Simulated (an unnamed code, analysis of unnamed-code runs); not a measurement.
# BN (P6_3/mmc): the host for defect calculations

Aim: the runs on the perfect crystal BN (P6_3/mmc) that a defect calculation needs first.

Program: the unnamed code. Level of theory: plane-wave PAW DFT, PBEsol; single point of the host's primitive cell on a dense mesh, in the first sound run; inputs show where later runs differ. Results are calculated unless marked as measured.

**1. Starting point**

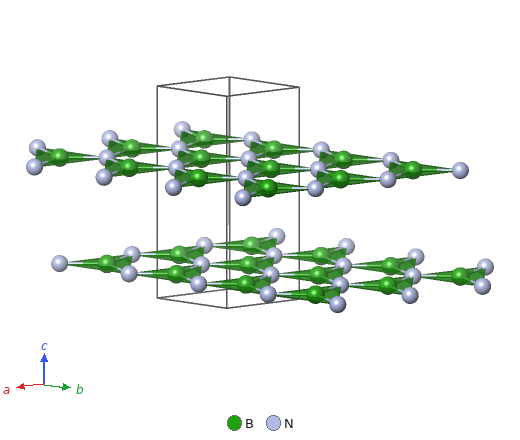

The cell as given, from a free direction (boron green, nitrogen light blue). 3×4×1 cells are drawn. Some periodic images of atoms are drawn too.

**2. Primitive cell on a dense mesh**

A dense mesh gives the host's converged energy, against which the supercell's sampling is tested.

File dense/input.yaml:

```yaml
crystal:
  lattice:
    - [2.504, 0.0, 0.0]
    - [-1.252, 2.168528, 0.0]
    - [0.0, 0.0, 6.661]
  atoms:
    - { symbol: B, position: [0.3333333333, 0.6666666667, 0.25] }
    - { symbol: B, position: [0.6666666667, 0.3333333333, 0.75] }
    - { symbol: "N", position: [0.6666666667, 0.3333333333, 0.25] }
    - { symbol: "N", position: [0.3333333333, 0.6666666667, 0.75] }
basis:
  ecutwfc: 420
  xc_grid: 2
hamiltonian:
  xc: pbesol
kpoints:
  mp_grid: { grid: [13, 13, 4] }
scf:
  occupations: { method: fermi_dirac, width: 0.01 }
  max_iter: 80
```

Run with:

```bash
$ dft run input.yaml --threads 4 --pin off --max-ram 14131MiB --backend cpu --events-out ev --progress --plain --runs-dir out
```

Numbers of over 12 decimals in the logs are rounded to 6 here.

Log:

```text
Engine: dft, aarch64-unknown-linux-gnu
Pseudopotentials: kind: paw
Pseudopotential: B, paw, valence charge 3, recommended cutoff 420 eV (normal), B.paw
Pseudopotential: N, paw, valence charge 5, recommended cutoff 420 eV (normal), N.paw
Functional definition: PBEsol
  exchange = pbesol_x
  correlation = pbesol_c
Crystal: 4 atoms, lattice volume = 36.169 Å³
Basis set: ecut = 420 eV, 713 PW (Γ), exchange–correlation on 36×36×90 points (8 copies of the dense FFT grid, shifted against one another)
Bands: 12, of which v1, the nominal top of the filled ones, is band 8 counted from 1 (7 counted from 0)
Symmetry: 24 space group operations
Space group: P63/mmc (ITA 194), of the structure as read, at distance tolerance 3.3e-5 Å
k-points: 63 of 676
Non-local potential: B, projectors of the file, l = 0: 2, l = 1: 2, l = 2: 1
Non-local potential: N, projectors of the file, l = 0: 2, l = 1: 2, l = 2: 1
PAW form: soft (Blöchl's): semilocal exchange-correlation on the pseudo side does not see the compensation charge
PAW frozen core: B, regenerated for the run's functional, and the local potential with it (the file was generated under x = pbe(κ = 0.804, μ = 0.219515), c = pbe(β = 0.066725))
PAW frozen core: N, regenerated for the run's functional, and the local potential with it (the file was generated under x = pbe(κ = 0.804, μ = 0.219515), c = pbe(β = 0.066725))
PAW one-centre angular grid: B, 110 points (default); XC on 64 Gauss nodes
PAW one-centre angular grid: N, 110 points (default); XC on 64 Gauss nodes
Initial density: superposition of atomic densities (neutral atoms: chi_scale 0, normalization atom), corrected by the library's trained network
Initial wavefunctions: pseudopotential atomic-orbital guess
Functional: x = pbesol(κ = 0.804, μ = 0.123457), c = pbesol(β = 0.046)
SCF iter   1: F=—  HF=-1067.560616 eV  |F-HF|=—  |Δ(HF+E_count)|=         —  Δρ=8.62e-3  dr2=2.42e-2  ethr=1.77e-3  ⟨swp⟩=6.3  Hψ=4715  notcnv=0
preconditioner: auto → none  [insulator: Δε(μ)=4.100 eV  Ē_g=15.669 eV  σ=0.010 eV  W_gap=1.00  n_scr=4 (ndim 8)  ℏωp=24.7 eV  f_vac=0.023  D(μ)=0.00/eV (n_scr^D=0)  ε∞_Penn≈3.5]
SCF iter   2: F=—  HF=-1067.554773 eV  |F-HF|=—  |Δ(HF+E_count)|=   5.84e-3  Δρ=3.05e-3  dr2=2.34e-3  ethr=1.51e-4  ⟨swp⟩=2.7  Hψ=1952  notcnv=0
SCF iter   3: F=—  HF=-1067.554222 eV  |F-HF|=—  |Δ(HF+E_count)|=   5.50e-4  Δρ=8.42e-4  dr2=1.62e-4  ethr=1.46e-5  ⟨swp⟩=2.1  Hψ=1415  notcnv=0
SCF iter   4: F=—  HF=-1067.554306 eV  |F-HF|=—  |Δ(HF+E_count)|=   8.37e-5  Δρ=1.34e-4  dr2=2.95e-6  ethr=1.01e-6  ⟨swp⟩=2.6  Hψ=1451  notcnv=0
SCF iter   5: F=—  HF=-1067.554310 eV  |F-HF|=—  |Δ(HF+E_count)|=   4.34e-6  Δρ=1.47e-5  dr2=3.55e-8  ethr=1.84e-8  ⟨swp⟩=2.3  Hψ=1156  notcnv=0
SCF iter   6: F=-1067.554310 eV  HF=-1067.554310 eV  |F-HF|=1.00e-9  |Δ(HF+E_count)|=   6.30e-8  Δρ=1.12e-6  dr2=2.59e-10  ethr=2.22e-10  ⟨swp⟩=1.0  Hψ=2228  notcnv=0
SCF 1 converged in 6 iterations: F = -1067.554310 eV  dr2 = 2.59e-10
  greatest PAW one-centre occupation: 0.795 electrons in one spin orbital (limit 2), on the N atom at site 3 (counted from 0), in its partial waves of l = 0
SCF converged after 6 iterations
Free energy (F): -1067.554310 eV
Harris-Foulkes:  -1067.554310 eV  (|F-HF|=1.00e-9)
Internal energy: -1067.554310 eV  (E = F + TS)
E sigma→0 (E₀):  -1067.554310 eV
Fermi energy:    6.771697 eV
--- Per-component energies (eV) ---
  E_band       = -39.716879
  E_kinetic    = 365.568509
  E_local      = -694.039248  (includes V_loc(G=0)·N_el)
  E_nonlocal   = 116.003947
  E_hartree    = 223.032725
  E_xc         = -182.452453
  E_vxc        = -227.363715  (∫ρ·V_xc dr)
  E_paw        = -397.860247  (= ΣΔE_a)
  E_vpaw       = -45.952197  (= ΣTr[D̂ρ^β])
  E_aug_tail   = 0.000197  (compensation charges beyond the density's cutoff)
  E_ewald      = -497.893361
  E_core_change = 0.085620  (= ΣΔE_core)
  E_smearing   = -0.000000  (= −TS)
  E_closure    = 0.000000  (closes the sum)
  Σ components = -1067.554310   (vs F -1067.554310, Δ=0.00e0)
```

Wall time 0.49 s (4 threads of Arm Neoverse V1, shared host); peak memory 0.29 GiB; 1.5 s of CPU time.

In the SCF lines HF is the Harris–Foulkes energy and dr2 the Hartree energy of the density residual, in eV; the loop may stop once dr2 is under the threshold and the program's other checks hold. Hψ counts applications of the Hamiltonian.

**3. Self-consistent run**

This step: plane-wave PAW DFT, PBEsol; single point of the defect-free supercell, a test of its k-points (unnamed code).

System of this step: BN (P6_3/mmc). The cell holds 128 atoms: 64 B and 64 N. Its edges and angles: a = 10.016 Å, b = 10.016 Å, c = 13.322 Å, α = 90.0°, β = 90.0°, γ = 120.0°.

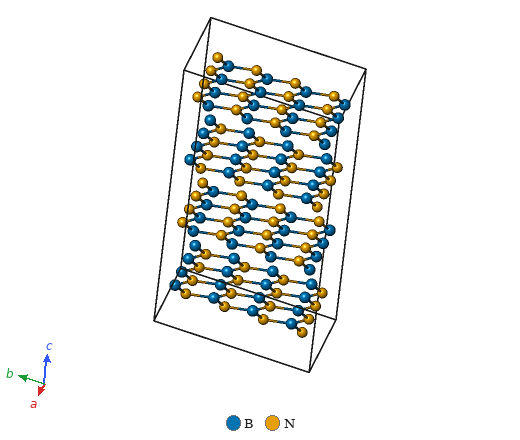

The cell of this step (boron blue, nitrogen orange).

File pristine.sampling/input.yaml:

```yaml
crystal:
  lattice:
    - [10.016, 0.0, 0.0]
    - [-5.008, 8.674112, 0.0]
    - [0.0, 0.0, 13.322]
  atoms:
    - { symbol: B, position: [0.0833333333, 0.1666666667, 0.125] }
    - { symbol: B, position: [0.1666666667, 0.0833333333, 0.375] }
    - { symbol: "N", position: [0.1666666667, 0.0833333333, 0.125] }
    - { symbol: "N", position: [0.0833333333, 0.1666666667, 0.375] }
    - { symbol: B, position: [0.0833333333, 0.1666666667, 0.625] }
    - { symbol: B, position: [0.1666666667, 0.0833333333, 0.875] }
    - { symbol: "N", position: [0.1666666667, 0.0833333333, 0.625] }
    - { symbol: "N", position: [0.0833333333, 0.1666666667, 0.875] }
    - { symbol: B, position: [0.0833333333, 0.4166666667, 0.125] }
    - { symbol: B, position: [0.1666666667, 0.3333333333, 0.375] }
    - { symbol: "N", position: [0.1666666667, 0.3333333333, 0.125] }
    - { symbol: "N", position: [0.0833333333, 0.4166666667, 0.375] }
    - { symbol: B, position: [0.0833333333, 0.4166666667, 0.625] }
    - { symbol: B, position: [0.1666666667, 0.3333333333, 0.875] }
    - { symbol: "N", position: [0.1666666667, 0.3333333333, 0.625] }
    - { symbol: "N", position: [0.0833333333, 0.4166666667, 0.875] }
    - { symbol: B, position: [0.0833333333, 0.6666666667, 0.125] }
    - { symbol: B, position: [0.1666666667, 0.5833333333, 0.375] }
    - { symbol: "N", position: [0.1666666667, 0.5833333333, 0.125] }
    - { symbol: "N", position: [0.0833333333, 0.6666666667, 0.375] }
    - { symbol: B, position: [0.0833333333, 0.6666666667, 0.625] }
    - { symbol: B, position: [0.1666666667, 0.5833333333, 0.875] }
    - { symbol: "N", position: [0.1666666667, 0.5833333333, 0.625] }
    - { symbol: "N", position: [0.0833333333, 0.6666666667, 0.875] }
    - { symbol: B, position: [0.0833333333, 0.9166666667, 0.125] }
    - { symbol: B, position: [0.1666666667, 0.8333333333, 0.375] }
    - { symbol: "N", position: [0.1666666667, 0.8333333333, 0.125] }
    - { symbol: "N", position: [0.0833333333, 0.9166666667, 0.375] }
    - { symbol: B, position: [0.0833333333, 0.9166666667, 0.625] }
    - { symbol: B, position: [0.1666666667, 0.8333333333, 0.875] }
    - { symbol: "N", position: [0.1666666667, 0.8333333333, 0.625] }
    - { symbol: "N", position: [0.0833333333, 0.9166666667, 0.875] }
    - { symbol: B, position: [0.3333333333, 0.1666666667, 0.125] }
    - { symbol: B, position: [0.4166666667, 0.0833333333, 0.375] }
    - { symbol: "N", position: [0.4166666667, 0.0833333333, 0.125] }
    - { symbol: "N", position: [0.3333333333, 0.1666666667, 0.375] }
    - { symbol: B, position: [0.3333333333, 0.1666666667, 0.625] }
    - { symbol: B, position: [0.4166666667, 0.0833333333, 0.875] }
    - { symbol: "N", position: [0.4166666667, 0.0833333333, 0.625] }
    - { symbol: "N", position: [0.3333333333, 0.1666666667, 0.875] }
    - { symbol: B, position: [0.3333333333, 0.4166666667, 0.125] }
    - { symbol: B, position: [0.4166666667, 0.3333333333, 0.375] }
    - { symbol: "N", position: [0.4166666667, 0.3333333333, 0.125] }
    - { symbol: "N", position: [0.3333333333, 0.4166666667, 0.375] }
    - { symbol: B, position: [0.3333333333, 0.4166666667, 0.625] }
    - { symbol: B, position: [0.4166666667, 0.3333333333, 0.875] }
    - { symbol: "N", position: [0.4166666667, 0.3333333333, 0.625] }
    - { symbol: "N", position: [0.3333333333, 0.4166666667, 0.875] }
    - { symbol: B, position: [0.3333333333, 0.6666666667, 0.125] }
    - { symbol: B, position: [0.4166666667, 0.5833333333, 0.375] }
    - { symbol: "N", position: [0.4166666667, 0.5833333333, 0.125] }
    - { symbol: "N", position: [0.3333333333, 0.6666666667, 0.375] }
    - { symbol: B, position: [0.3333333333, 0.6666666667, 0.625] }
    - { symbol: B, position: [0.4166666667, 0.5833333333, 0.875] }
    - { symbol: "N", position: [0.4166666667, 0.5833333333, 0.625] }
    - { symbol: "N", position: [0.3333333333, 0.6666666667, 0.875] }
    - { symbol: B, position: [0.3333333333, 0.9166666667, 0.125] }
    - { symbol: B, position: [0.4166666667, 0.8333333333, 0.375] }
    - { symbol: "N", position: [0.4166666667, 0.8333333333, 0.125] }
    - { symbol: "N", position: [0.3333333333, 0.9166666667, 0.375] }
    - { symbol: B, position: [0.3333333333, 0.9166666667, 0.625] }
    - { symbol: B, position: [0.4166666667, 0.8333333333, 0.875] }
    - { symbol: "N", position: [0.4166666667, 0.8333333333, 0.625] }
    - { symbol: "N", position: [0.3333333333, 0.9166666667, 0.875] }
    - { symbol: B, position: [0.5833333333, 0.1666666667, 0.125] }
    - { symbol: B, position: [0.6666666667, 0.0833333333, 0.375] }
    - { symbol: "N", position: [0.6666666667, 0.0833333333, 0.125] }
    - { symbol: "N", position: [0.5833333333, 0.1666666667, 0.375] }
    - { symbol: B, position: [0.5833333333, 0.1666666667, 0.625] }
    - { symbol: B, position: [0.6666666667, 0.0833333333, 0.875] }
    - { symbol: "N", position: [0.6666666667, 0.0833333333, 0.625] }
    - { symbol: "N", position: [0.5833333333, 0.1666666667, 0.875] }
    - { symbol: B, position: [0.5833333333, 0.4166666667, 0.125] }
    - { symbol: B, position: [0.6666666667, 0.3333333333, 0.375] }
    - { symbol: "N", position: [0.6666666667, 0.3333333333, 0.125] }
    - { symbol: "N", position: [0.5833333333, 0.4166666667, 0.375] }
    - { symbol: B, position: [0.5833333333, 0.4166666667, 0.625] }
    - { symbol: B, position: [0.6666666667, 0.3333333333, 0.875] }
    - { symbol: "N", position: [0.6666666667, 0.3333333333, 0.625] }
    - { symbol: "N", position: [0.5833333333, 0.4166666667, 0.875] }
    - { symbol: B, position: [0.5833333333, 0.6666666667, 0.125] }
    - { symbol: B, position: [0.6666666667, 0.5833333333, 0.375] }
    - { symbol: "N", position: [0.6666666667, 0.5833333333, 0.125] }
    - { symbol: "N", position: [0.5833333333, 0.6666666667, 0.375] }
    - { symbol: B, position: [0.5833333333, 0.6666666667, 0.625] }
    - { symbol: B, position: [0.6666666667, 0.5833333333, 0.875] }
    - { symbol: "N", position: [0.6666666667, 0.5833333333, 0.625] }
    - { symbol: "N", position: [0.5833333333, 0.6666666667, 0.875] }
    - { symbol: B, position: [0.5833333333, 0.9166666667, 0.125] }
    - { symbol: B, position: [0.6666666667, 0.8333333333, 0.375] }
    - { symbol: "N", position: [0.6666666667, 0.8333333333, 0.125] }
    - { symbol: "N", position: [0.5833333333, 0.9166666667, 0.375] }
    - { symbol: B, position: [0.5833333333, 0.9166666667, 0.625] }
    - { symbol: B, position: [0.6666666667, 0.8333333333, 0.875] }
    - { symbol: "N", position: [0.6666666667, 0.8333333333, 0.625] }
    - { symbol: "N", position: [0.5833333333, 0.9166666667, 0.875] }
    - { symbol: B, position: [0.8333333333, 0.1666666667, 0.125] }
    - { symbol: B, position: [0.9166666667, 0.0833333333, 0.375] }
    - { symbol: "N", position: [0.9166666667, 0.0833333333, 0.125] }
    - { symbol: "N", position: [0.8333333333, 0.1666666667, 0.375] }
    - { symbol: B, position: [0.8333333333, 0.1666666667, 0.625] }
    - { symbol: B, position: [0.9166666667, 0.0833333333, 0.875] }
    - { symbol: "N", position: [0.9166666667, 0.0833333333, 0.625] }
    - { symbol: "N", position: [0.8333333333, 0.1666666667, 0.875] }
    - { symbol: B, position: [0.8333333333, 0.4166666667, 0.125] }
    - { symbol: B, position: [0.9166666667, 0.3333333333, 0.375] }
    - { symbol: "N", position: [0.9166666667, 0.3333333333, 0.125] }
    - { symbol: "N", position: [0.8333333333, 0.4166666667, 0.375] }
    - { symbol: B, position: [0.8333333333, 0.4166666667, 0.625] }
    - { symbol: B, position: [0.9166666667, 0.3333333333, 0.875] }
    - { symbol: "N", position: [0.9166666667, 0.3333333333, 0.625] }
    - { symbol: "N", position: [0.8333333333, 0.4166666667, 0.875] }
    - { symbol: B, position: [0.8333333333, 0.6666666667, 0.125] }
    - { symbol: B, position: [0.9166666667, 0.5833333333, 0.375] }
    - { symbol: "N", position: [0.9166666667, 0.5833333333, 0.125] }
    - { symbol: "N", position: [0.8333333333, 0.6666666667, 0.375] }
    - { symbol: B, position: [0.8333333333, 0.6666666667, 0.625] }
    - { symbol: B, position: [0.9166666667, 0.5833333333, 0.875] }
    - { symbol: "N", position: [0.9166666667, 0.5833333333, 0.625] }
    - { symbol: "N", position: [0.8333333333, 0.6666666667, 0.875] }
    - { symbol: B, position: [0.8333333333, 0.9166666667, 0.125] }
    - { symbol: B, position: [0.9166666667, 0.8333333333, 0.375] }
    - { symbol: "N", position: [0.9166666667, 0.8333333333, 0.125] }
    - { symbol: "N", position: [0.8333333333, 0.9166666667, 0.375] }
    - { symbol: B, position: [0.8333333333, 0.9166666667, 0.625] }
    - { symbol: B, position: [0.9166666667, 0.8333333333, 0.875] }
    - { symbol: "N", position: [0.9166666667, 0.8333333333, 0.625] }
    - { symbol: "N", position: [0.8333333333, 0.9166666667, 0.875] }
basis:
  ecutwfc: 420
  xc_grid: 2
hamiltonian:
  xc: pbesol
kpoints:
  mp_grid: { grid: [1, 1, 1] }
scf:
  occupations: { method: fermi_dirac, width: 0.01 }
  max_iter: 80
```

Log:

```text
[...]
Crystal: 128 atoms, lattice volume = 1157.414 Å³
Basis set: ecut = 420 eV, 22641 PW (Γ), exchange–correlation on 144×144×180 points (8 copies of the dense FFT grid, shifted against one another)
Bands: 384, of which v1, the nominal top of the filled ones, is band 256 counted from 1 (255 counted from 0)
Symmetry: 768 space group operations
[...]
k-points: 1
[...]
SCF iter   1: F=—  HF=-34160.710358 eV  |F-HF|=—  |Δ(HF+E_count)|=         —  Δρ=8.72e-3  dr2=7.64e-1  ethr=1.77e-3  ⟨swp⟩=7.0  Hψ=1927  notcnv=0  defer=3
[...]
SCF iter   3: F=—  HF=-34160.521956 eV  |F-HF|=—  |Δ(HF+E_count)|=   1.03e-3  Δρ=9.52e-4  dr2=1.14e-2  ethr=7.57e-6  ⟨swp⟩=2.0  Hψ=274  notcnv=0  defer=32
automatic band count: iteration 3 solves 297 bands in place of 384: the levels show a gap, and the empty bands left out lie too high to hold charge; the band table lists the bands solved (type scf.n_extra_bands for more)
SCF iter   4: F=—  HF=-34160.523594 eV  |F-HF|=—  |Δ(HF+E_count)|=   1.64e-3  Δρ=1.74e-4  dr2=2.44e-4  ethr=2.22e-6  ⟨swp⟩=2.0  Hψ=530  notcnv=0  defer=32
[...]
SCF iter   6: F=-34160.523793 eV  HF=-34160.523793 eV  |F-HF|=1.51e-7  |Δ(HF+E_count)|=   3.24e-6  Δρ=3.68e-6  dr2=1.16e-7  ethr=1.95e-10  ⟨swp⟩=1.0  Hψ=822  notcnv=0
SCF 1 converged in 6 iterations: F = -34160.523793 eV  dr2 = 1.16e-7
[...]
SCF converged after 6 iterations
Free energy (F): -34160.523793 eV
[...]
Internal energy: -34160.523793 eV  (E = F + TS)
E sigma→0 (E₀):  -34160.523793 eV
Fermi energy:    6.501428 eV
[...]
```

It took 6.9 s on 4 threads; peak memory 1.4 GiB; 26 s of CPU time.

This step gave:

```
energy over dense mesh : 0.009485 eV/atom
```

[end of part 1 of 4]

[Logs are printed without paths, hosts, clocks, repeated set-up lines and the standing remarks that a program may print on its own settings, such as how far it seeks lower states.]

[Hosts, paths, dates, database ids (printed as entryN), source tags and the programs' standing remarks are cut or masked in the printed files.]

[Runs of the host that timed out are not shown.]

[For some hosts the program warned that the k-mesh of the response run may be too coarse for force constants and the static dielectric constant; such warnings are not always shown.]
